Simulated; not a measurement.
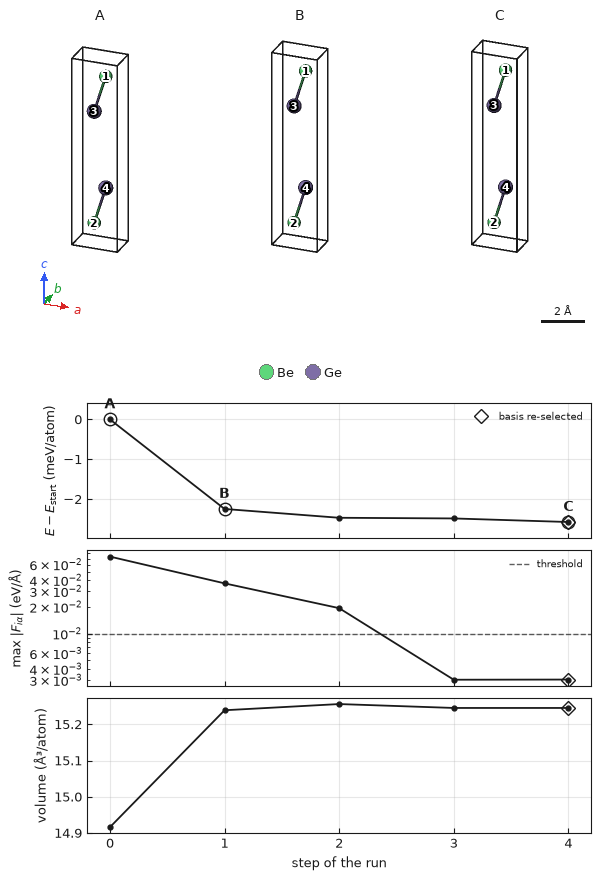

Frames of a relaxation of crystalline BeGe (a generated structure, set up in P-3m1), marked on the history of the run. The picture is a ball-and-stick view of the cell of the calculation, seen slightly off an axis.

Computed with an electronic-structure code, DFT PBE, scalar-relativistic, plane waves, PAW. Set-up: plane-wave cutoff 420 eV; k-point mesh 18 × 18 × 6; occupations gaussian; smearing width 0.1 eV; no spin polarisation; cell and atoms relaxed; force threshold 0.01 eV/Å; at most 80 steps.

> What happens along the run?

The largest moves relative to the cell, 0.059 Å, are those of Ge3 and Ge4. Ge4 goes along −c. By element the largest moves are Ge 0.059 Å, Be 0.010 Å. The volume changes by +2.2 %, with a = b 2.788 → 2.769 Å (−0.7 %), c 8.865 → 9.184 Å (+3.6 %). Near-neighbour distances that change, for instance: Be1–Be2 2.273 → 2.292 Å, Ge3–Ge3 2.788 → 2.769 Å, Be1–Ge3 2.535 → 2.544 Å. The space group stays P-3m1 (No. 164). Over 3 accepted moves (4 points after the start) the energy falls by 2.6 meV per atom. Largest force component: 0.074 eV/Å at the start, 0.003 eV/Å at the end. The pressure goes from 0.20 to 0.01 GPa. At 1 point the geometry stayed and the basis and grid were re-selected for the new cell (energy shift of 0.1 meV per atom at most each time). Energy changes below include the shifts from bases selected anew. From step 0 to 1: Ge atoms move most (0.07 Å), volume +2.2 %, energy −2.2 meV per atom. From step 1 to 4: energy −0.3 meV per atom.

Timing: the PBE cell relaxation behind this (4 atoms in its input) took 68 s (wall time) on one thread of Arm Neoverse V2, with a peak memory of 0.49 GiB. The command was `dft run input.yaml --threads 1 --pin off --max-ram 2048MiB --backend cpu --events-out ev --progress --plain --runs-dir out`. The host was shared with other jobs. The program was a development build.
